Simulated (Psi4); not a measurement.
# C$_{2}$H$_{5}$FOSi: single-point calculation

- system: C$_{2}$H$_{5}$FOSi
- method: MP2/def2-SVP, RHF (Psi4 1.11)

The geometry comes from this level: PBE0-D4/def2-TZVP.

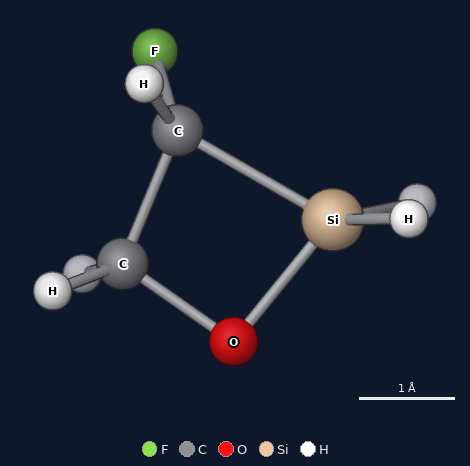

Figure 1. The structure as given in the input (ball-and-stick view, seen on its broad side).

**The input (input.dat)**
```
memory 1600 mb

molecule {
  0 1
  F
  C 1 R2
  C 2 R3 1 A3
  O 3 R4 2 A4 1 D4
  Si 4 R5 3 A5 2 D5
  H 2 R6 1 A6 3 D6
  H 3 R7 4 A7 5 D7
  H 3 R8 7 A8 4 D8
  H 5 R9 4 A9 3 D9
  H 5 R10 9 A10 4 D10

  R2 = 1.381186
  R3 = 1.54112
  A3 = 113.30657
  R4 = 1.444955
  A4 = 101.71673
  D4 = 122.62454
  R5 = 1.668506
  A5 = 94.486
  D5 = -5.40498
  R6 = 1.091537
  A6 = 108.09802
  D6 = -126.80283
  R7 = 1.093844
  A7 = 110.8764
  D7 = 112.12011
  R8 = 1.092917
  A8 = 109.55779
  D8 = -121.08391
  R9 = 1.486139
  A9 = 113.59114
  D9 = 122.5296
  R10 = 1.485424
  A10 = 109.45854
  D10 = -130.15986
  units angstrom
  symmetry c1
}

set {
  basis           def2-SVP
  reference       rhf
  num_frozen_docc 9
}

energy('mp2')
```

Run on 1 thread of AMD EPYC (Zen 3), 128 GiB of memory available, shared host.

Launched with:
```bash
psi4 -i input.dat -o output.dat -n 1
```

**The program's output**
```
Psi4 1.11 release

    SCF Algorithm Type (re)set to DF.

   => Loading Basis Set <=

    Name: DEF2-SVP
    Role: ORBITAL
    Keyword: BASIS

         ---------------------------------------------------------
                                   SCF
                              RHF Reference
                        1 Threads,   1525 MiB Core
         ---------------------------------------------------------

  ==> Geometry <==

    Molecular point group: c1
    Full point group: C1

    Geometry (in Angstrom), charge = 0, multiplicity = 1:

       Center              X                  Y                   Z               Mass
    ------------   -----------------  -----------------  -----------------  -----------------
         F           -0.747892548977     0.407030029860    -1.736081004616    18.998403162730
         C           -0.747892548977     0.407030029860    -0.354895004616    12.000000000000
         C           -0.747892548977    -1.008336148297     0.254850381698    12.000000000000
         O            0.443722334448    -0.976026059568     1.071492885974    15.994914619570
         SI           0.919047291007     0.535595617622     0.549019573012    27.976926534650
         H           -1.578648519559     1.028578898570    -0.015816041072     1.007825032230
         H           -0.661486420478    -1.764271230225    -0.531019091690     1.007825032230
         H           -1.615629365941    -1.229496627711     0.881419155034     1.007825032230
         H            1.080113848590     1.521687194938     1.649151425335     1.007825032230
         H            2.129472765322     0.552535628324    -0.311833298822     1.007825032230

  Running in c1 symmetry.

  Rotational constants: A =      0.22962  B =      0.12080  C =      0.08882 [cm^-1]
  Rotational constants: A =   6883.90132  B =   3621.63053  C =   2662.63025 [MHz]
  Nuclear repulsion =  240.117746342688605

  Charge       = 0
  Multiplicity = 1
  Electrons    = 48
  Nalpha       = 24
  Nbeta        = 24

  ==> Algorithm <==

  SCF Algorithm Type is DF.
  DIIS enabled.
  MOM disabled.
  Fractional occupation disabled.
  Guess Type is SAD.
  Energy threshold   = 1.00e-08
  Density threshold  = 1.00e-08
  Integral threshold = 1.00e-12

  ==> Primary Basis <==

  Basis Set: DEF2-SVP
    Blend: DEF2-SVP
    Number of shells: 47
    Number of basis functions: 99
    Number of Cartesian functions: 104
    Spherical Harmonics?: true
    Max angular momentum: 2

   => Loading Basis Set <=

    Name: (DEF2-SVP AUX)
    Role: JKFIT
    Keyword: DF_BASIS_SCF

  ==> Integral Setup <==

  DFHelper Memory: AOs need 0.042 GiB; user supplied 1.118 GiB.
  SCF_SUBTYPE=INCORE selected. In-core MEM_DF algorithm will be used.
  Using in-core AOs.

  ==> MemDFJK: Density-Fitted J/K Matrices <==

    J tasked:                   Yes
    K tasked:                   Yes
    wK tasked:                   No
    Memory [MiB]:              1144
    Algorithm:                 Core
    Schwarz Cutoff:           1E-12
    Mask sparsity (%):       0.8571
    Fitting Condition:        1E-10

   => Auxiliary Basis Set <=

  Basis Set: (DEF2-SVP AUX)
    Blend: DEF2-UNIVERSAL-JKFIT
    Number of shells: 168
    Number of basis functions: 522
    Number of Cartesian functions: 619
    Spherical Harmonics?: true
    Max angular momentum: 4

  Minimum eigenvalue in the overlap matrix is 3.0970219920E-03.
  Reciprocal condition number of the overlap matrix is 5.3257384631E-04.
    Using symmetric orthogonalization.

  ==> Pre-Iterations <==

  SCF Guess: Superposition of Atomic Densities via on-the-fly atomic UHF (no occupation information).

   -------------------------
    Irrep   Nso     Nmo
   -------------------------
     A         99      99
   -------------------------
    Total      99      99
   -------------------------

  ==> Iterations <==

                           Total Energy        Delta E     RMS |[F,P]|

   @DF-RHF iter SAD:  -540.99090017508036   -5.40991e+02   0.00000e+00
   @DF-RHF iter   1:  -541.47816069189980   -4.87261e-01   4.26910e-03 DIIS/ADIIS
   @DF-RHF iter   2:  -541.55059337579576   -7.24327e-02   2.48989e-03 DIIS/ADIIS
   @DF-RHF iter   3:  -541.57305945109908   -2.24661e-02   4.71167e-04 DIIS/ADIIS
   @DF-RHF iter   4:  -541.57454559596545   -1.48614e-03   9.49162e-05 DIIS
   @DF-RHF iter   5:  -541.57460581153828   -6.02156e-05   2.63377e-05 DIIS
   @DF-RHF iter   6:  -541.57461036738539   -4.55585e-06   6.05079e-06 DIIS
   @DF-RHF iter   7:  -541.57461076143386   -3.94048e-07   2.44339e-06 DIIS
   @DF-RHF iter   8:  -541.57461080550706   -4.40732e-08   7.73506e-07 DIIS
   @DF-RHF iter   9:  -541.57461081448423   -8.97717e-09   1.72175e-07 DIIS
   @DF-RHF iter  10:  -541.57461081497831   -4.94083e-10   4.28842e-08 DIIS
   @DF-RHF iter  11:  -541.57461081500219   -2.38742e-11   1.37704e-08 DIIS
   @DF-RHF iter  12:  -541.57461081500685   -4.66116e-12   4.02883e-09 DIIS
  Energy and wave function converged.

  ==> Post-Iterations <==

    Orbital Energies [Eh]
    ---------------------

    Doubly Occupied:

       1A    -68.793962     2A    -26.275171     3A    -20.547849
       4A    -11.306253     5A    -11.300763     6A     -6.162496
       7A     -4.273442     8A     -4.272535     9A     -4.272074
      10A     -1.569274    11A     -1.349582    12A     -0.997472
      13A     -0.859039    14A     -0.744295    15A     -0.714495
      16A     -0.681859    17A     -0.655890    18A     -0.634231
      19A     -0.598273    20A     -0.575976    21A     -0.518020
      22A     -0.484001    23A     -0.445733    24A     -0.427733

    Virtual:

      25A      0.124293    26A      0.166239    27A      0.191472
      28A      0.220409    29A      0.228089    30A      0.252808
      31A      0.267998    32A      0.305736    33A      0.330529
      34A      0.386515    35A      0.414480    36A      0.483282
      37A      0.590665    38A      0.624382    39A      0.631530
      40A      0.651704    41A      0.680087    42A      0.702161
      43A      0.712711    44A      0.726145    45A      0.752948
      46A      0.816703    47A      0.835661    48A      0.856004
      49A      0.884343    50A      0.903874    51A      0.920512
      52A      0.947341    53A      1.014644    54A      1.085258
      55A      1.138650    56A      1.163541    57A      1.359678
      58A      1.377278    59A      1.463066    60A      1.482202
      61A      1.512427    62A      1.609771    63A      1.686578
      64A      1.727948    65A      1.769830    66A      1.792095
      67A      1.844279    68A      1.862097    69A      1.876027
      70A      1.950352    71A      1.968463    72A      2.011329
      73A      2.052673    74A      2.082255    75A      2.143466
      76A      2.174443    77A      2.200288    78A      2.256218
      79A      2.329108    80A      2.343335    81A      2.428929
      82A      2.460497    83A      2.530338    84A      2.611127
      85A      2.672182    86A      2.826945    87A      3.077583
      88A      3.082662    89A      3.178461    90A      3.254806
      91A      3.344907    92A      3.378521    93A      3.439015
      94A      3.494699    95A      3.505246    96A      3.710588
      97A      3.747967    98A      3.792770    99A      4.199110

    Final Occupation by Irrep:
              A
    DOCC [    24 ]
    NA   [    24 ]
    NB   [    24 ]

  @DF-RHF Final Energy:  -541.57461081500685

   => Energetics <=

    Nuclear Repulsion Energy =            240.1177463426886050
    One-Electron Energy =               -1226.4638843837860804
    Two-Electron Energy =                 444.7715272260905977
    Total Energy =                       -541.5746108150068494

Computation Completed

Properties will be evaluated at   0.000000,   0.000000,   0.000000 [a0]

Properties computed using the SCF density matrix

 Multipole Moments:

 ------------------------------------------------------------------------------------
     Multipole            Electronic (a.u.)      Nuclear  (a.u.)        Total (a.u.)
 ------------------------------------------------------------------------------------

 L = 1.  Multiply by 2.5417464519 to convert [e a0] to [Debye]
 Dipole X            :         -0.3943919            0.1219242           -0.2724677
 Dipole Y            :          0.6934535           -0.2747707            0.4186828
 Dipole Z            :         -2.9204101            3.2222145            0.3018044
 Magnitude           :                                                    0.5836265

 ------------------------------------------------------------------------------------

	total time  =          2 seconds =       0.03 minutes

  //>>>>>>>>>>>>>>>>>>>>>>>>>>>>>>>>>>>//
  //               DFMP2               //
  //<<<<<<<<<<<<<<<<<<<<<<<<<<<<<<<<<<<//

   => Loading Basis Set <=

    Name: (DEF2-SVP AUX)
    Role: RIFIT
    Keyword: DF_BASIS_MP2

	 --------------------------------------------------------
	                          DF-MP2
	      2nd-Order Density-Fitted Moller-Plesset Theory
	              RMP2 Wavefunction,   1 Threads

	 --------------------------------------------------------

   => Auxiliary Basis Set <=

  Basis Set: (DEF2-SVP AUX)
    Blend: DEF2-SVP-RI
    Number of shells: 114
    Number of basis functions: 324
    Number of Cartesian functions: 368
    Spherical Harmonics?: true
    Max angular momentum: 3

	 --------------------------------------------------------
	                 NBF =    99, NAUX =   324
	 --------------------------------------------------------
	   CLASS    FOCC     OCC    AOCC    AVIR     VIR    FVIR
	   PAIRS       9      24      15      75      75       0
	 --------------------------------------------------------

	-----------------------------------------------------------
	 ==================> DF-MP2 Energies <====================
	-----------------------------------------------------------
	 Reference Energy          =    -541.5746108150068494 [Eh]
	 Singles Energy            =      -0.0000000000000000 [Eh]
	 Same-Spin Energy          =      -0.1802002726374212 [Eh]
	 Opposite-Spin Energy      =      -0.5485960879759224 [Eh]
	 Correlation Energy        =      -0.7287963606133436 [Eh]
	 Total Energy              =    -542.3034071756202366 [Eh]
	-----------------------------------------------------------
	 ================> DF-SCS-MP2 Energies <==================
	-----------------------------------------------------------
	 SCS Same-Spin Scale       =       0.3333333333333333 [-]
	 SCS Opposite-Spin Scale   =       1.2000000000000000 [-]
	 SCS Same-Spin Energy      =      -0.0600667575458071 [Eh]
	 SCS Opposite-Spin Energy  =      -0.6583153055711068 [Eh]
	 SCS Correlation Energy    =      -0.7183820631169139 [Eh]
	 SCS Total Energy          =    -542.2929928781237550 [Eh]
	-----------------------------------------------------------

	total time  =          0 seconds =       0.00 minutes

    Psi4 run time: 0:00:02.32
```

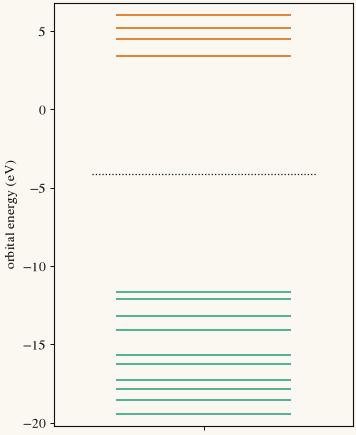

Figure 2. Orbital energies near the frontier (SCF reference); the dotted line parts filled from empty levels, and levels within 0.02 eV of each other stand side by side. Highest filled −11.64 eV, lowest empty 3.38 eV, 15.02 eV apart.

**Results in brief**

- outcome: converged
- total energy: −542.303407 hartree
- SCF energy: −541.574611 hartree
- MP2 energy: −542.303407 hartree
- correlation energy: −0.728796 hartree
- basis functions: 99
- HOMO of the SCF reference: −11.64 eV
- LUMO of the SCF reference: 3.38 eV
- wall time: 3.9 s
- peak memory: 0.23 GiB
